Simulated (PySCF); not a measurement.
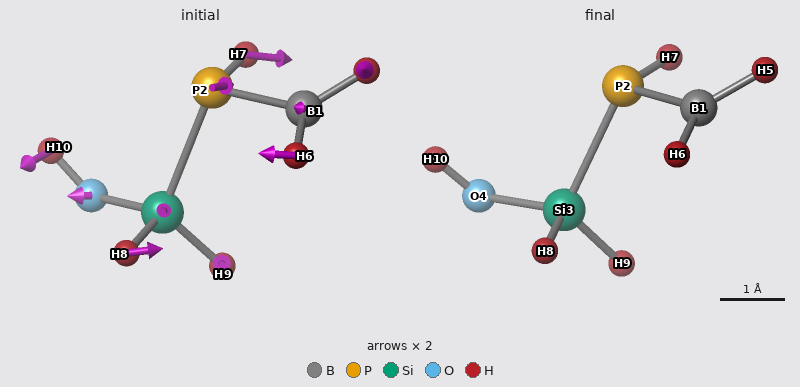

The structure of BSiPH6O before (left) and after (right) a relaxation, at one scale. The purple arrows give the displacements, 2 times their true length.

The picture is a ball-and-stick view, seen from a free direction.

The start comes from GFN2-xTB.

All numbers below come from PySCF 2.14.0, density-fitted response routines, PBE0-D3(BJ)/def2-SVP geometry optimisation, gas phase. 

### What changed between the two?

The energy falls by 17.9 kJ/mol in 9 geometry steps. The largest force component goes from 1.1 to 0.015 eV/Å. The largest move after the best rigid fit is that of H10, 0.45 Å. By element the largest moves are H 0.45 Å, P 0.30 Å, O 0.20 Å, Si 0.14 Å, B 0.11 Å. Some distances before and after: Si3–O4 1.620 → 1.662 Å, P2–H7 1.379 → 1.419 Å, B1–H5 1.169 → 1.206 Å, Si3–H8 1.464 → 1.494 Å. Bond angles that change, for instance: Si3–O4–H10 122.5° → 116.7°, Si3–P2–H7 102.0° → 106.7°, B1–P2–H7 104.2° → 108.2°.

The PBE0-D3(BJ)/def2-SVP geometry optimisation behind this (10 atoms in its input) took 27 s (wall time) on one thread (processor not recorded).
